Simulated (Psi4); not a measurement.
**Single-point calculation of SnHClOF₂**

System: SnHClOF₂.
Method: PBE0/def2-SVP, RKS, dispersion D4, core potentials def2 (Psi4 1.11).

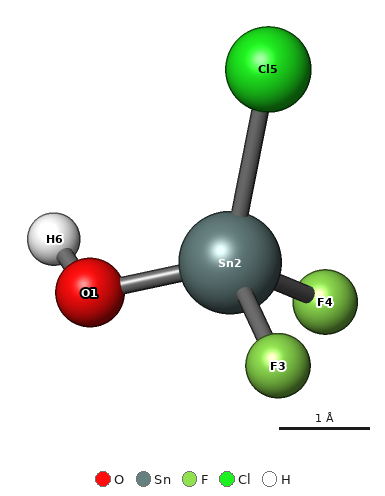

**Figure 1.** The input geometry (ball-and-stick view, seen at a tilt; atoms are numbered from 1 in the order of the input). Sticks mark near contacts. Bond lengths as drawn: Cl–Sn 2.28 Å, F–Sn 1.88 to 1.89 Å, H–O 0.96 Å and O–Sn 1.63 Å.

**Key numbers**

- outcome: converged
- total energy: −949.254783 hartree
- dispersion energy: −0.004598 hartree
- basis functions: 91
- HOMO: −9.85 eV
- LUMO: −2.00 eV
- dipole moment: 3.34 D
- hardware: 1 thread of AMD EPYC (Zen 5), 32 GiB of memory available, shared host
- wall time: 5.1 s
- peak memory: 0.5 GiB

**Input file (input.dat)**
```
memory 1600 MB

molecule mol {
  0 1
  O     -0.356536     0.214957     1.217719
  Sn     0.252400    -0.175700    -0.247500
  F      1.982500    -0.856500     0.056700
  F     -0.743300    -1.587100    -1.019700
  Cl     0.329400     1.540600    -1.744400
  H     -1.207536     0.661657     1.173919
  symmetry c1
}

set reference rks

energy("pbe0-d4/def2-SVP")
print_variables()
```

Run as:
```bash
psi4 -n 1 input.dat output.dat
```

**Output**
```
Psi4 1.11 release

   => Loading Basis Set <=

    Name: DEF2-SVP
    Role: ORBITAL
    Keyword: BASIS

    !!!  WARNING: ECP capability is in beta. Please check occupations closely.  !!!

   => PBE0-D4(BJ,EEQ)ATM: Empirical Dispersion <=

        a1 =       0.400856
        a2 =       5.029288
       alp =      16.000000
        s6 =       1.000000
        s8 =       1.200655
        s9 =       1.000000
        ga =       3.000000
        gc =       2.000000
        wf =       6.000000

         ---------------------------------------------------------
                                   SCF
                              RKS Reference
                        1 Threads,   1525 MiB Core
         ---------------------------------------------------------

  ==> Geometry <==

    Molecular point group: c1
    Full point group: C1

    Geometry (in Angstrom), charge = 0, multiplicity = 1:

       Center              X                  Y                   Z               Mass
    ------------   -----------------  -----------------  -----------------  -----------------
         O           -0.634827142240     0.260286107510     1.638504509053    15.994914619570
         SN          -0.025891142240    -0.130370892490     0.173285509053   119.902201630000
         F            1.704208857760    -0.811170892490     0.477485509053    18.998403162730
         F           -1.021591142240    -1.541770892490    -0.598914490947    18.998403162730
         CL           0.051108857760     1.585929107510    -1.323614490947    34.968852682000
         H           -1.485827142240     0.706986107510     1.594704509053     1.007825032230

  Running in c1 symmetry.

  Rotational constants: A =      0.10561  B =      0.06301  C =      0.05977 [cm^-1]
  Rotational constants: A =   3166.24253  B =   1888.98062  C =   1791.81409 [MHz]
  Nuclear repulsion =  380.044780037093176

  Charge       = 0
  Multiplicity = 1
  Electrons    = 66
  Nalpha       = 33
  Nbeta        = 33

  ==> Algorithm <==

  SCF Algorithm Type is DF.
  DIIS enabled.
  MOM disabled.
  Fractional occupation disabled.
  Guess Type is SAD.
  Energy threshold   = 1.00e-06
  Density threshold  = 1.00e-06
  Integral threshold = 1.00e-12

  ==> Primary Basis <==

  Basis Set: DEF2-SVP
    Blend: DEF2-SVP
    Number of shells: 39
    Number of basis functions: 91
    Number of Cartesian functions: 97
    Spherical Harmonics?: true
    Max angular momentum: 2

  Core potential: DEF2-SVP
    Number of shells: 4
    Number of ECP primitives: 18
    Number of ECP core electrons: 28
    Max angular momentum: 3

  ==> DFT Potential <==

   => LibXC <=

    Version 7.1.2

   => Composite Functional: PBE0-D4BJEEQATM <=

    PBE0-d4bjeeqatm Hyb-GGA Exchange-Correlation Functional

    Deriv               =              1
    GGA                 =           TRUE
    Meta                =          FALSE

    Exchange Hybrid     =           TRUE
    MP2 Hybrid          =          FALSE

   => Exchange Functionals <=

    0.7500   Perdew, Burke & Ernzerhof

   => Exact (HF) Exchange <=

    0.2500               HF

   => Correlation Functionals <=

    1.0000   Perdew, Burke & Ernzerhof

   => LibXC Density Thresholds  <==

    XC_HYB_GGA_XC_PBEH:  1.00E-15

   => Molecular Quadrature <=

    Radial Scheme          =       TREUTLER
    Pruning Scheme         =           NONE
    Nuclear Scheme         =       TREUTLER

    Blocking Scheme        =         OCTREE
    BS radius alpha        =              1
    Pruning alpha          =              1
    Radial Points          =             75
    Spherical Points       =            302
    Total Points           =         129372
    Total Blocks           =           1025
    Max Points             =            256
    Max Functions          =             88
    Weights Tolerance      =       1.00E-15

   => Loading Basis Set <=

    Name: (DEF2-SVP AUX)
    Role: JKFIT
    Keyword: DF_BASIS_SCF

  ==> Integral Setup <==

  DFHelper Memory: AOs need 0.040 GiB; user supplied 0.881 GiB.
  SCF_SUBTYPE=INCORE selected. In-core MEM_DF algorithm will be used.
  Using in-core AOs.

  ==> MemDFJK: Density-Fitted J/K Matrices <==

    J tasked:                   Yes
    K tasked:                   Yes
    wK tasked:                   No
    Memory [MiB]:               902
    Algorithm:                 Core
    Schwarz Cutoff:           1E-12
    Mask sparsity (%):       4.6613
    Fitting Condition:        1E-10

   => Auxiliary Basis Set <=

  Basis Set: (DEF2-SVP AUX)
    Blend: DEF2-UNIVERSAL-JKFIT
    Number of shells: 165
    Number of basis functions: 595
    Number of Cartesian functions: 763
    Spherical Harmonics?: true
    Max angular momentum: 5

  Cached 100.0% of DFT collocation blocks in 0.236 [GiB].

  Minimum eigenvalue in the overlap matrix is 1.3287480869E-02.
  Reciprocal condition number of the overlap matrix is 3.1760362656E-03.
    Using symmetric orthogonalization.

  ==> Pre-Iterations <==

  SCF Guess: Superposition of Atomic Densities via on-the-fly atomic UHF (no occupation information).

   -------------------------
    Irrep   Nso     Nmo
   -------------------------
     A         91      91
   -------------------------
    Total      91      91
   -------------------------

  ==> Iterations <==

                           Total Energy        Delta E     RMS |[F,P]|

   @DF-RKS iter SAD:  -947.66837252440098   -9.47668e+02   0.00000e+00
   @DF-RKS iter   1:  -948.94962895916149   -1.28126e+00   1.01255e-02 DIIS/ADIIS
   @DF-RKS iter   2:  -948.53357582284139    4.16053e-01   1.53042e-02 DIIS/ADIIS
   @DF-RKS iter   3:  -949.25029900719130   -7.16723e-01   1.10556e-03 DIIS/ADIIS
   @DF-RKS iter   4:  -949.25432203752723   -4.02303e-03   3.83763e-04 DIIS/ADIIS
   @DF-RKS iter   5:  -949.25465249023807   -3.30453e-04   2.10969e-04 DIIS/ADIIS
   @DF-RKS iter   6:  -949.25478079540267   -1.28305e-04   2.74209e-05 DIIS
   @DF-RKS iter   7:  -949.25478302681699   -2.23141e-06   8.62451e-06 DIIS
   @DF-RKS iter   8:  -949.25478333161311   -3.04796e-07   2.13873e-06 DIIS
   @DF-RKS iter   9:  -949.25478334553713   -1.39240e-08   8.30637e-07 DIIS
  Energy and wave function converged.

  ==> Post-Iterations <==

   Electrons on quadrature grid:
      Ntotal   =   65.9999550525 ; deviation = -4.495e-05

    Orbital Energies [Eh]
    ---------------------

    Doubly Occupied:

       1A   -101.701684     2A    -24.749213     3A    -24.748373
       4A    -19.268463     5A     -9.553181     6A     -7.292695
       7A     -7.285566     8A     -7.285402     9A     -5.226839
      10A     -3.565287    11A     -3.561989    12A     -3.560581
      13A     -1.226478    14A     -1.200895    15A     -1.181948
      16A     -1.131905    17A     -1.130338    18A     -1.117396
      19A     -1.080349    20A     -1.022985    21A     -0.855692
      22A     -0.621209    23A     -0.523691    24A     -0.470204
      25A     -0.465271    26A     -0.436431    27A     -0.417382
      28A     -0.414725    29A     -0.409816    30A     -0.405983
      31A     -0.394775    32A     -0.363062    33A     -0.361827

    Virtual:

      34A     -0.073535    35A      0.017899    36A      0.042826
      37A      0.061625    38A      0.115551    39A      0.157790
      40A      0.239573    41A      0.250924    42A      0.292967
      43A      0.376176    44A      0.385398    45A      0.474534
      46A      0.513163    47A      0.576397    48A      0.609582
      49A      0.630946    50A      0.776017    51A      0.776642
      52A      0.794789    53A      0.802699    54A      0.871888
      55A      0.931654    56A      0.943645    57A      0.988517
      58A      1.018795    59A      1.098273    60A      1.173969
      61A      1.200352    62A      1.247532    63A      1.276656
      64A      1.299043    65A      1.328856    66A      1.387807
      67A      1.391925    68A      1.439501    69A      1.632424
      70A      1.730971    71A      1.733709    72A      2.170960
      73A      2.607824    74A      2.757315    75A      2.881247
      76A      2.887402    77A      3.074960    78A      3.093654
      79A      3.099912    80A      3.102411    81A      3.121947
      82A      3.138691    83A      3.161516    84A      3.177461
      85A      3.227506    86A      3.258791    87A      3.626514
      88A     15.218771    89A     15.387709    90A     15.476697
      91A     52.069696

    Final Occupation by Irrep:
              A
    DOCC [    33 ]
    NA   [    33 ]
    NB   [    33 ]

  @DF-RKS Final Energy:  -949.25478334553713

   => Energetics <=

    Nuclear Repulsion Energy =            380.0447800370931759
    One-Electron Energy =               -2151.7576764306609221
    Two-Electron Energy =                 880.1593686940095722
    DFT Exchange-Correlation Energy =     -57.6966579121770096
    Empirical Dispersion Energy =          -0.0045977338020251
    VV10 Nonlocal Energy =                  0.0000000000000000
    Total Energy =                       -949.2547833455371347

Computation Completed

Properties will be evaluated at   0.000000,   0.000000,   0.000000 [a0]

Properties computed using the SCF density matrix

 Multipole Moments:

 ------------------------------------------------------------------------------------
     Multipole            Electronic (a.u.)      Nuclear  (a.u.)        Total (a.u.)
 ------------------------------------------------------------------------------------

 L = 1.  Multiply by 2.5417464519 to convert [e a0] to [Debye]
 Dipole X            :         -0.6587927           -0.2298651           -0.8886578
 Dipole Y            :         -9.9361146           10.7817079            0.8455932
 Dipole Z            :         10.0653779           -9.5984583            0.4669195
 Magnitude           :                                                    1.3125374

 ------------------------------------------------------------------------------------

	total time  =          4 seconds =       0.07 minutes

  Variable Map:
  ----------------------------------------------------------------------------
  "CURRENT ENERGY"                                  =>    -949.254783345537
  "CURRENT REFERENCE ENERGY"                        =>    -949.254783345537
  "DD SOLVATION ENERGY"                             =>       0.000000000000
  "DFT FUNCTIONAL TOTAL ENERGY"                     =>    -949.250185611735
  "DFT TOTAL ENERGY"                                =>    -949.254783345537
  "DFT VV10 ENERGY"                                 =>       0.000000000000
  "DFT XC ENERGY"                                   =>     -57.696657912177
  "DISPERSION CORRECTION ENERGY"                    =>      -0.004597733802
  "GRID ELECTRONS ALPHA"                            =>      32.999977526243
  "GRID ELECTRONS BETA"                             =>      32.999977526243
  "GRID ELECTRONS TOTAL"                            =>      65.999955052485
  "NUCLEAR REPULSION ENERGY"                        =>     380.044780037093
  "ONE-ELECTRON ENERGY"                             =>   -2151.757676430661
  "PBE0-D4(BJ,EEQ)ATM DISPERSION CORRECTION ENERGY" =>      -0.004597733802
  "PCM POLARIZATION ENERGY"                         =>       0.000000000000
  "PE ENERGY"                                       =>       0.000000000000
  "SCF ITERATION ENERGY"                            =>    -949.254783345537
  "SCF ITERATIONS"                                  =>       9.000000000000
  "SCF TOTAL ENERGY"                                =>    -949.254783345537
  "TWO-ELECTRON ENERGY"                             =>     880.159368694010
  "XC GRID RADIAL POINTS"                           =>      75.000000000000
  "XC GRID SPHERICAL POINTS"                        =>     302.000000000000
  "XC GRID TOTAL POINTS"                            =>  129372.000000000000

  Array Variable Map:
  ----------------------------------------------------------------------------
  "CURRENT DIPOLE"                                  =>      -0.888657847984 ... 0.466919530932 1 by 3
  "SCF DIPOLE"                                      =>      -0.888657847984 ... 0.466919530932 1 by 3
  "SCF TOTAL ENERGIES"                              =>    -947.668372524401 ... -949.254783345537 1 by 10

    Psi4 run time: 0:00:04.19
```

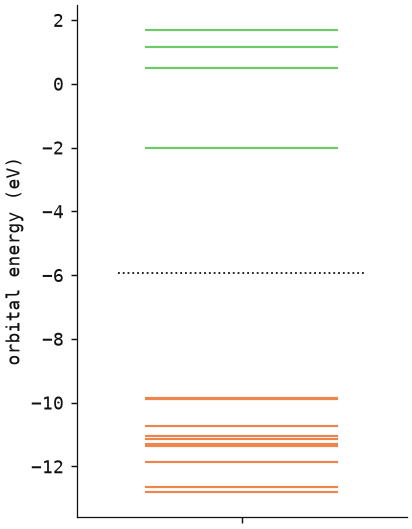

**Figure 2.** Orbital energies near the frontier; the dotted line parts filled from empty levels, and levels within 0.02 eV of each other stand side by side. Highest filled −9.85 eV, lowest empty −2.00 eV, 7.85 eV apart.
